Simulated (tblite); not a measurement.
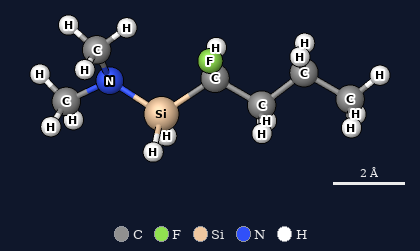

Figure 1. The input geometry (ball-and-stick view, seen at a tilt).

# C6H16FNSi: geometry relaxation

- system: C6H16FNSi
- method: GFN2-xTB geometry optimisation, gas phase (tblite 0.8.0)

It belongs to a series of runs on one base structure; here: H on C replaced by C2H5.

Input
```
{"job": {"kind": "relax", "xc": "GFN2-xTB", "basis": "xTB"}, "charge": 0, "multiplicity": 1}
C     -4.288900    -0.231400     0.228900
C     -2.969700     0.400500     0.602000
C     -1.779300    -0.406200     0.048200
C     -0.448100     0.234700     0.424300
F     -0.409400     1.484600    -0.096200
Si     1.066500    -0.704400    -0.146100
N      2.560900    -0.039300     0.453400
C      3.818000    -0.792100     0.304500
C      2.860300     1.384700     0.284900
H     -4.381400    -1.250900     0.620200
H     -4.420900    -0.263300    -0.859500
H     -5.127200     0.353900     0.647000
H     -2.895500     0.444200     1.714500
H     -2.927800     1.425600     0.236800
H     -1.844900    -1.428200     0.409700
H     -1.881900    -0.434200    -1.036400
H     -0.396100     0.347100     1.524200
H      1.175400    -0.732300    -1.623500
H      1.018900    -2.106300     0.336800
H      4.605500    -0.394200     0.954300
H      4.166800    -0.767200    -0.731600
H      3.683400    -1.843100     0.596200
H      3.099700     1.634900    -0.746800
H      2.003200     2.005300     0.594400
H      3.701900     1.701700     0.913600
```

The first line tells a small driver script what to run in tblite; the rest is the geometry in Å.

Command:
```bash
OMP_NUM_THREADS=1 python <driver script> task.json out
```

What the program printed
```
step      E/eV     max force
  0    -827.33216    1.969
  1    -827.44599    0.988
  2    -827.47666    0.351
  3    -827.49110    0.248
  4    -827.49891    0.251
  5    -827.50649    0.282
  6    -827.51234    0.209
  7    -827.51800    0.197
  8    -827.52430    0.174
  9    -827.53173    0.217
 10    -827.53873    0.220
 11    -827.54443    0.167
 12    -827.54934    0.134
 13    -827.55411    0.144
 14    -827.55813    0.146
 15    -827.56080    0.094
 16    -827.56263    0.096
 17    -827.56434    0.085
 18    -827.56602    0.091
 19    -827.56746    0.073
 20    -827.56873    0.081
 21    -827.57013    0.102
 22    -827.57194    0.118
 23    -827.57387    0.103
 24    -827.57530    0.071
 25    -827.57622    0.049
 26    -827.57696    0.055
 27    -827.57777    0.064
 28    -827.57875    0.069
 29    -827.57982    0.068
 30    -827.58097    0.069
 31    -827.58220    0.064
 32    -827.58334    0.065
 33    -827.58422    0.058
 34    -827.58490    0.051
 35    -827.58545    0.046
 36    -827.58598    0.061
 37    -827.58656    0.052
 38    -827.58714    0.045
 39    -827.58765    0.048
 40    -827.58809    0.050
 41    -827.58851    0.048
 42    -827.58894    0.045
 43    -827.58940    0.043
 44    -827.58989    0.043
 45    -827.59040    0.050
 46    -827.59088    0.039
 47    -827.59127    0.032
 48    -827.59155    0.036
 49    -827.59176    0.045
 50    -827.59197    0.047
 51    -827.59222    0.031
 52    -827.59255    0.025
 53    -827.59273    0.028
 54    -827.59289    0.030
 55    -827.59304    0.025
 56    -827.59318    0.024
 57    -827.59329    0.026
 58    -827.59339    0.024
 59    -827.59346    0.019
 60    -827.59355    0.019
 61    -827.59364    0.026
 62    -827.59375    0.031
 63    -827.59387    0.028
 64    -827.59400    0.025
 65    -827.59412    0.023
 66    -827.59422    0.020
 67    -827.59429    0.018
 68    -827.59436    0.019
 69    -827.59443    0.021
 70    -827.59450    0.021
 71    -827.59459    0.021
 72    -827.59468    0.022
 73    -827.59477    0.019
 74    -827.59484    0.019
 75    -827.59491    0.021
 76    -827.59500    0.028
 77    -827.59511    0.028
 78    -827.59521    0.023
 79    -827.59529    0.022
 80    -827.59539    0.020
 81    -827.59554    0.032
 82    -827.59578    0.036
 83    -827.59606    0.035
 84    -827.59631    0.033
 85    -827.59650    0.029
 86    -827.59668    0.035
 87    -827.59690    0.036
 88    -827.59712    0.028
 89    -827.59732    0.027
 90    -827.59749    0.031
 91    -827.59770    0.033
 92    -827.59795    0.034
 93    -827.59811    0.021
 94    -827.59820    0.019
 95    -827.59826    0.015
 96    -827.59832    0.013
 97    -827.59838    0.014
 98    -827.59843    0.011
 99    -827.59846    0.010
100    -827.59848    0.009
```

Trajectory as extended XYZ (Å, eV, eV/Å), 9 of the 101 frames kept, from step=0 to step=100
```
25
Properties=species:S:1:pos:R:3:forces:R:3 step=0 energy=-827.33216
C    -4.2889   -0.2314    0.2289   -0.8570   0.0080  -0.0770
C    -2.9697    0.4005    0.6020    0.3950  -0.1890   0.7800
C    -1.7793   -0.4062    0.0482   -0.4200   0.4180   0.0420
C    -0.4481    0.2347    0.4243   -0.4310  -0.8180   0.8690
F    -0.4094    1.4846   -0.0962   -0.0450   1.2290  -0.3730
Si    1.0665   -0.7044   -0.1461    1.6680  -0.9250  -0.4910
N     2.5609   -0.0393    0.4534    0.7750   0.2400   0.1250
C     3.8180   -0.7921    0.3045   -0.6130  -0.3480   0.1840
C     2.8603    1.3847    0.2849   -0.6180   0.2200   0.4540
H    -4.3814   -1.2509    0.6202    0.1290   0.2170  -0.1150
H    -4.4209   -0.2633   -0.8595    0.0750  -0.0270   0.2650
H    -5.1272    0.3539    0.6470    0.3580  -0.2240  -0.1890
H    -2.8955    0.4442    1.7145    0.0210  -0.0220  -0.6030
H    -2.9278    1.4256    0.2368    0.0450   0.0130  -0.0770
H    -1.8449   -1.4282    0.4097    0.2010  -0.0820   0.1250
H    -1.8819   -0.4342   -1.0364    0.1600  -0.0020  -0.1030
H    -0.3961    0.3471    1.5242   -0.1700   0.1380  -0.1700
H     1.1754   -0.7323   -1.6235   -0.3610   0.0070   0.0410
H     1.0189   -2.1063    0.3368   -0.0320   0.3330   0.0080
H     4.6055   -0.3942    0.9543   -0.2810   0.1740  -0.1080
H     4.1668   -0.7672   -0.7316    0.0520   0.0160   0.0260
H     3.6834   -1.8431    0.5962   -0.2100   0.3280  -0.1800
H     3.0997    1.6349   -0.7468    0.0640  -0.0120  -0.1780
H     2.0032    2.0053    0.5944    0.1770  -0.3760  -0.2040
H     3.7019    1.7017    0.9136   -0.0840  -0.3140  -0.0510
25
Properties=species:S:1:pos:R:3:forces:R:3 step=12 energy=-827.54934
C    -4.2850   -0.2348    0.2284   -0.0250  -0.0120  -0.0110
C    -2.9478    0.3844    0.6099    0.0650  -0.0080  -0.0060
C    -1.7513   -0.3894    0.0512    0.1270   0.0180   0.0070
C    -0.4235    0.2507    0.4410    0.0980  -0.0150  -0.0030
F    -0.3727    1.5427   -0.0946   -0.0760  -0.0580   0.0620
Si    1.1102   -0.7243   -0.1920   -0.0240   0.0390   0.0500
N     2.5648   -0.0344    0.4164    0.0120   0.0240   0.0620
C     3.7830   -0.7976    0.3020    0.0040  -0.0680  -0.0270
C     2.8254    1.3808    0.2931   -0.0270   0.0780  -0.0300
H    -4.3699   -1.2476    0.6134    0.0500  -0.0550  -0.0090
H    -4.4053   -0.2631   -0.8510    0.0440  -0.0320  -0.0520
H    -5.1047    0.3480    0.6385   -0.0190   0.0590   0.0450
H    -2.8651    0.4261    1.6989   -0.0050   0.0010   0.0060
H    -2.9035    1.4078    0.2329   -0.0030   0.0190   0.0090
H    -1.7434   -1.4138    0.4305   -0.0450   0.0370  -0.0180
H    -1.8129   -0.4316   -1.0386   -0.0320   0.0010   0.0320
H    -0.3992    0.3887    1.5303    0.0300   0.0660  -0.0750
H     1.0031   -0.7571   -1.6608   -0.0530  -0.0380  -0.0160
H     1.0836   -2.0668    0.3835   -0.0510  -0.0810   0.0040
H     4.5462   -0.3925    0.9703   -0.0800  -0.0260   0.0580
H     4.1868   -0.7735   -0.7150    0.0270  -0.0300  -0.0570
H     3.5765   -1.8265    0.5733    0.0680  -0.1150  -0.0130
H     3.1109    1.6441   -0.7291    0.0240   0.1020  -0.0560
H     1.9366    1.9359    0.5669   -0.0460   0.1090  -0.0240
H     3.6462    1.6682    0.9542   -0.0620  -0.0160   0.0620
25
Properties=species:S:1:pos:R:3:forces:R:3 step=25 energy=-827.57622
C    -4.2475   -0.2455    0.2216    0.0270   0.0230   0.0190
C    -2.9217    0.3893    0.6214   -0.0040   0.0120   0.0020
C    -1.7218   -0.3769    0.0702   -0.0180  -0.0150  -0.0080
C    -0.4017    0.2735    0.4480    0.0050   0.0000  -0.0200
F    -0.3840    1.5566   -0.1055    0.0350   0.0080   0.0140
Si    1.0909   -0.7355   -0.2001    0.0140  -0.0200  -0.0310
N     2.5523   -0.0282    0.3589   -0.0130  -0.0190   0.0080
C     3.7649   -0.8087    0.2878    0.0000   0.0080  -0.0120
C     2.7991    1.3973    0.2867    0.0020  -0.0270  -0.0080
H    -4.3118   -1.2632    0.6040   -0.0160   0.0310  -0.0320
H    -4.3485   -0.2736   -0.8622    0.0080  -0.0140   0.0460
H    -5.0734    0.3331    0.6299   -0.0180  -0.0420  -0.0180
H    -2.8486    0.4266    1.7114   -0.0200   0.0070   0.0020
H    -2.8796    1.4143    0.2478   -0.0250   0.0100   0.0150
H    -1.7234   -1.4012    0.4438    0.0190  -0.0150   0.0290
H    -1.7849   -0.4183   -1.0184   -0.0250  -0.0030  -0.0170
H    -0.3592    0.4332    1.5313   -0.0060   0.0230  -0.0040
H     0.9031   -0.8370   -1.6597    0.0340   0.0100  -0.0120
H     1.0318   -2.0787    0.3855    0.0160   0.0310   0.0310
H     4.4913   -0.4345    1.0129   -0.0350  -0.0060   0.0180
H     4.2271   -0.7707   -0.7050   -0.0100   0.0190  -0.0100
H     3.5343   -1.8451    0.5198    0.0340   0.0010  -0.0210
H     3.1609    1.7034   -0.7012    0.0130  -0.0200   0.0030
H     1.8832    1.9391    0.5009    0.0210   0.0120  -0.0200
H     3.5564    1.6751    1.0241   -0.0370  -0.0130   0.0250
25
Properties=species:S:1:pos:R:3:forces:R:3 step=38 energy=-827.58714
C    -4.2323   -0.2516    0.2243   -0.0330  -0.0040  -0.0060
C    -2.9246    0.4034    0.6435    0.0020   0.0050   0.0020
C    -1.7250   -0.3585    0.0855    0.0080  -0.0100   0.0020
C    -0.3946    0.2893    0.4278   -0.0060  -0.0130   0.0080
F    -0.3707    1.5677   -0.1347   -0.0060  -0.0110  -0.0070
Si    1.0807   -0.7491   -0.2176    0.0070   0.0150   0.0150
N     2.5382   -0.0403    0.3416    0.0280   0.0170  -0.0270
C     3.7586   -0.8065    0.2736    0.0200   0.0020   0.0040
C     2.7898    1.3839    0.2877    0.0200   0.0140   0.0090
H    -4.2817   -1.2729    0.5948   -0.0110  -0.0200   0.0100
H    -4.3112   -0.2775   -0.8597   -0.0070  -0.0060  -0.0280
H    -5.0839    0.2989    0.6140   -0.0210   0.0210   0.0340
H    -2.8598    0.4359    1.7336    0.0000  -0.0040   0.0110
H    -2.8952    1.4304    0.2764    0.0020   0.0240  -0.0060
H    -1.7145   -1.3751    0.4808    0.0040  -0.0180  -0.0110
H    -1.8150   -0.4194   -1.0009    0.0130  -0.0080   0.0000
H    -0.3316    0.4558    1.5099   -0.0060   0.0360  -0.0170
H     0.9204   -0.8761   -1.6768   -0.0180  -0.0060  -0.0100
H     1.0117   -2.0671    0.4207    0.0020  -0.0050  -0.0120
H     4.4494   -0.4581    1.0446    0.0110  -0.0270   0.0160
H     4.2558   -0.7069   -0.6984   -0.0170   0.0110   0.0010
H     3.5390   -1.8574    0.4411    0.0080   0.0130  -0.0090
H     3.2437    1.6839   -0.6647   -0.0090  -0.0310   0.0270
H     1.8628    1.9340    0.4148    0.0400  -0.0140  -0.0060
H     3.4790    1.6574    1.0917   -0.0310   0.0200   0.0020
25
Properties=species:S:1:pos:R:3:forces:R:3 step=50 energy=-827.59197
C    -4.2415   -0.2545    0.2301    0.0010   0.0060   0.0050
C    -2.9312    0.4011    0.6504   -0.0100  -0.0110  -0.0110
C    -1.7269   -0.3587    0.0934   -0.0040   0.0050   0.0040
C    -0.3965    0.3020    0.4167    0.0110  -0.0140  -0.0170
F    -0.3764    1.5620   -0.1892   -0.0110  -0.0190   0.0050
Si    1.0814   -0.7467   -0.2149    0.0030  -0.0190  -0.0120
N     2.5450   -0.0435    0.3389   -0.0030  -0.0130  -0.0240
C     3.7677   -0.8072    0.2665    0.0020   0.0060  -0.0040
C     2.7986    1.3809    0.2968    0.0030  -0.0150  -0.0020
H    -4.2898   -1.2780    0.5975    0.0010   0.0130  -0.0060
H    -4.3257   -0.2760   -0.8547    0.0050  -0.0010   0.0140
H    -5.0924    0.2939    0.6275    0.0120   0.0070   0.0120
H    -2.8707    0.4310    1.7418    0.0140  -0.0030  -0.0230
H    -2.9030    1.4306    0.2859    0.0030  -0.0240   0.0000
H    -1.7091   -1.3736    0.4948    0.0080   0.0160  -0.0030
H    -1.8183   -0.4291   -0.9928   -0.0100  -0.0050   0.0170
H    -0.3281    0.5085    1.4914   -0.0170   0.0030  -0.0200
H     0.9046   -0.8926   -1.6740    0.0120   0.0240   0.0390
H     1.0148   -2.0660    0.4229   -0.0060   0.0140   0.0020
H     4.4426   -0.5011    1.0696   -0.0130   0.0000   0.0060
H     4.2845   -0.6557   -0.6882   -0.0040   0.0000   0.0010
H     3.5493   -1.8662    0.3734   -0.0170   0.0220   0.0010
H     3.3196    1.6652   -0.6243    0.0020   0.0150   0.0120
H     1.8652    1.9311    0.3481    0.0210  -0.0010   0.0040
H     3.4255    1.6669    1.1461   -0.0050  -0.0060  -0.0020
25
Properties=species:S:1:pos:R:3:forces:R:3 step=62 energy=-827.59375
C    -4.2462   -0.2529    0.2389    0.0010   0.0050   0.0030
C    -2.9294    0.3948    0.6482    0.0000  -0.0080  -0.0040
C    -1.7289   -0.3690    0.0896   -0.0050   0.0010   0.0030
C    -0.4006    0.3008    0.4040   -0.0140   0.0060  -0.0060
F    -0.3851    1.5511   -0.2207    0.0010   0.0010  -0.0090
Si    1.0823   -0.7458   -0.2141   -0.0040   0.0190   0.0050
N     2.5476   -0.0401    0.3269    0.0110  -0.0020   0.0080
C     3.7681   -0.8060    0.2631    0.0120  -0.0090   0.0010
C     2.8064    1.3827    0.3023    0.0000   0.0020   0.0010
H    -4.2993   -1.2769    0.6037    0.0040   0.0100   0.0020
H    -4.3405   -0.2708   -0.8448   -0.0010  -0.0010   0.0070
H    -5.0873    0.3028    0.6469   -0.0030  -0.0040   0.0030
H    -2.8609    0.4279    1.7388    0.0050   0.0010  -0.0120
H    -2.8997    1.4227    0.2801    0.0080  -0.0150   0.0010
H    -1.7053   -1.3802    0.4991    0.0000   0.0080   0.0070
H    -1.8262   -0.4501   -0.9951   -0.0010   0.0050   0.0090
H    -0.3405    0.5268    1.4750    0.0080  -0.0120  -0.0080
H     0.9095   -0.8782   -1.6710    0.0010  -0.0160  -0.0260
H     1.0112   -2.0603    0.4315    0.0010  -0.0020  -0.0050
H     4.4320   -0.5141    1.0805   -0.0080   0.0000   0.0090
H     4.3005   -0.6443   -0.6812   -0.0080   0.0040  -0.0050
H     3.5419   -1.8643    0.3520   -0.0020  -0.0060   0.0050
H     3.3508    1.6725   -0.6039   -0.0050   0.0070   0.0160
H     1.8742    1.9360    0.3349    0.0070   0.0030   0.0070
H     3.4144    1.6589    1.1689   -0.0090   0.0020  -0.0110
25
Properties=species:S:1:pos:R:3:forces:R:3 step=75 energy=-827.59491
C    -4.2492   -0.2500    0.2535   -0.0040  -0.0020   0.0000
C    -2.9255    0.3931    0.6463   -0.0010   0.0000   0.0010
C    -1.7310   -0.3770    0.0850    0.0090  -0.0020  -0.0020
C    -0.4029    0.3022    0.3768    0.0170   0.0070   0.0000
F    -0.3989    1.5476   -0.2570    0.0080   0.0020  -0.0130
Si    1.0852   -0.7412   -0.2335    0.0030  -0.0100  -0.0110
N     2.5467   -0.0355    0.3193   -0.0070  -0.0160   0.0100
C     3.7651   -0.8065    0.2661   -0.0010   0.0040  -0.0020
C     2.8086    1.3870    0.3156   -0.0100  -0.0190  -0.0010
H    -4.3015   -1.2733    0.6194    0.0070  -0.0020   0.0050
H    -4.3579   -0.2680   -0.8286    0.0030  -0.0030  -0.0040
H    -5.0838    0.3076    0.6716   -0.0010   0.0050   0.0060
H    -2.8476    0.4337    1.7355    0.0020   0.0080   0.0050
H    -2.8919    1.4173    0.2694   -0.0080   0.0010   0.0040
H    -1.6963   -1.3807    0.5109   -0.0150  -0.0080  -0.0010
H    -1.8416   -0.4737   -0.9966    0.0070  -0.0040  -0.0080
H    -0.3326    0.5349    1.4454    0.0010   0.0070   0.0080
H     0.9253   -0.8939   -1.6917    0.0020   0.0090   0.0070
H     1.0098   -2.0523    0.4203    0.0010   0.0010  -0.0070
H     4.4173   -0.5273    1.0974   -0.0050   0.0060  -0.0010
H     4.3102   -0.6356   -0.6691    0.0070  -0.0010   0.0010
H     3.5335   -1.8650    0.3399   -0.0030   0.0060   0.0010
H     3.3695    1.6869   -0.5767   -0.0030   0.0050   0.0050
H     1.8768    1.9416    0.3385   -0.0010   0.0010   0.0030
H     3.4014    1.6524    1.1959   -0.0050   0.0010  -0.0050
25
Properties=species:S:1:pos:R:3:forces:R:3 step=88 energy=-827.59712
C    -4.2457   -0.2488    0.2952    0.0110   0.0150  -0.0060
C    -2.9124    0.4035    0.6403    0.0080  -0.0050   0.0100
C    -1.7288   -0.3815    0.0742    0.0040   0.0070   0.0000
C    -0.3935    0.3030    0.3186    0.0000   0.0080  -0.0100
F    -0.3943    1.5193   -0.3713   -0.0090   0.0100   0.0040
Si    1.0911   -0.7528   -0.2797   -0.0050   0.0150   0.0130
N     2.5345   -0.0448    0.3147   -0.0060  -0.0070   0.0200
C     3.7598   -0.8048    0.2811   -0.0100   0.0090  -0.0020
C     2.7842    1.3793    0.3511   -0.0010  -0.0170  -0.0020
H    -4.2857   -1.2684    0.6750    0.0100   0.0260  -0.0040
H    -4.3858   -0.2778   -0.7831    0.0010  -0.0180  -0.0010
H    -5.0679    0.3145    0.7308    0.0030  -0.0100   0.0030
H    -2.8090    0.4679    1.7263    0.0000   0.0150   0.0100
H    -2.8907    1.4201    0.2414    0.0050  -0.0210  -0.0030
H    -1.6907   -1.3729    0.5290    0.0030   0.0040  -0.0270
H    -1.8560   -0.5054   -1.0032   -0.0160  -0.0180   0.0110
H    -0.3040    0.5832    1.3749   -0.0090  -0.0070  -0.0080
H     0.9626   -0.8849   -1.7417   -0.0100   0.0090  -0.0060
H     1.0071   -2.0728    0.3534   -0.0060  -0.0020   0.0010
H     4.3847   -0.5351    1.1364    0.0060  -0.0070  -0.0080
H     4.3291   -0.6121   -0.6353    0.0120  -0.0040   0.0050
H     3.5322   -1.8657    0.3287    0.0130   0.0040   0.0010
H     3.3651    1.7043   -0.5189    0.0010   0.0060  -0.0060
H     1.8497    1.9297    0.3643   -0.0070  -0.0150  -0.0030
H     3.3534    1.6271    1.2516    0.0000   0.0050   0.0050
25
Properties=species:S:1:pos:R:3:forces:R:3 step=100 energy=-827.59848
C    -4.2377   -0.2457    0.3233   -0.0010  -0.0040  -0.0010
C    -2.9000    0.4116    0.6356    0.0000   0.0000   0.0010
C    -1.7281   -0.3850    0.0628    0.0000   0.0000  -0.0020
C    -0.3916    0.3058    0.2777    0.0000   0.0010   0.0020
F    -0.4019    1.5081   -0.4365   -0.0020   0.0040   0.0070
Si    1.0944   -0.7538   -0.3075    0.0000  -0.0040  -0.0040
N     2.5281   -0.0564    0.3236    0.0020   0.0020  -0.0010
C     3.7602   -0.8055    0.2943    0.0020  -0.0030   0.0000
C     2.7652    1.3693    0.3752    0.0040   0.0040  -0.0010
H    -4.2660   -1.2592    0.7180   -0.0020  -0.0020   0.0070
H    -4.3964   -0.2929   -0.7517   -0.0050  -0.0050  -0.0030
H    -5.0541    0.3197    0.7667    0.0010   0.0010  -0.0040
H    -2.7801    0.4983    1.7185    0.0070   0.0040   0.0030
H    -2.8820    1.4193    0.2156   -0.0020  -0.0010  -0.0020
H    -1.6819   -1.3701    0.5294    0.0000   0.0010   0.0030
H    -1.8765   -0.5279   -1.0092    0.0060   0.0010  -0.0040
H    -0.2959    0.6065    1.3277   -0.0010   0.0030   0.0000
H     0.9797   -0.8617   -1.7728    0.0040   0.0030  -0.0010
H     0.9988   -2.0814    0.3072   -0.0040  -0.0020   0.0000
H     4.3751   -0.5385    1.1577   -0.0030  -0.0050  -0.0010
H     4.3396   -0.6012   -0.6134   -0.0080   0.0040   0.0010
H     3.5424   -1.8689    0.3306    0.0000   0.0010   0.0010
H     3.3470    1.7099   -0.4886    0.0020   0.0000   0.0020
H     1.8244    1.9092    0.3877    0.0040  -0.0040   0.0000
H     3.3262    1.6145    1.2817   -0.0030   0.0010  -0.0030
```

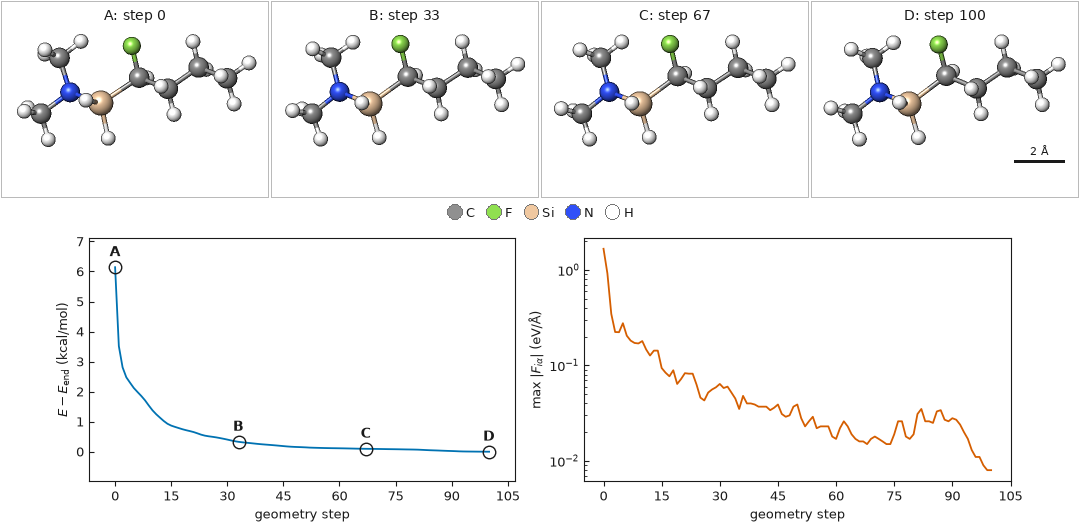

Figure 2. Frames of the relaxation (ball-and-stick view, seen at a tilt) above the curves, on which the letters mark them (steps are counted from 0).

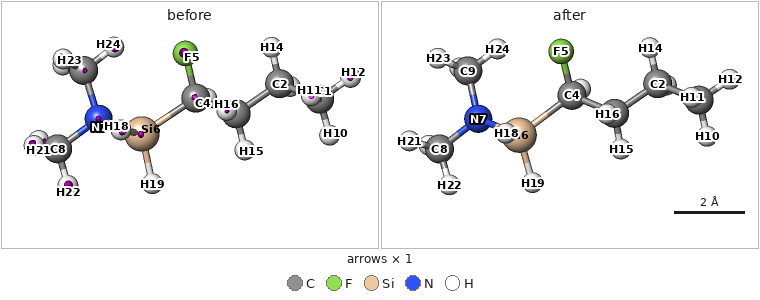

Figure 3. Before (left) and after (right) the relaxation, at one scale (ball-and-stick view, seen at a tilt). The pink arrows give the displacements, at true length. H25 moves most after the best rigid fit: 0.53 Å. By element the largest moves are H 0.53 Å, F 0.34 Å, C 0.17 Å, Si 0.17 Å, N 0.13 Å. Among the contacts that change: C4–Si6 1.871 → 1.917 Å, C4–F5 1.354 → 1.398 Å, N7–C8 1.473 → 1.442 Å, Si6–N7 1.742 → 1.715 Å. Among the angles that change: N7–Si6–H18 106.7° → 117.4°, C4–Si6–H18 111.9° → 106.5°, C4–Si6–N7 113.4° → 108.1°. The energy falls by 6.14 kcal/mol in 100 geometry steps. The largest force component goes from 1.7 to 0.008 eV/Å. (Atoms are counted from 1 in the order of the input.)

Key numbers

| quantity | value |
| --- | --- |
| outcome | converged |
| total energy | −827.5985 eV |
| hardware | 1 CPU thread, shared host |
| wall time | 0.99 s |
| peak memory | 0.18 GiB |

Hardware used: one thread of Arm Neoverse V1. The machine was shared with other jobs.
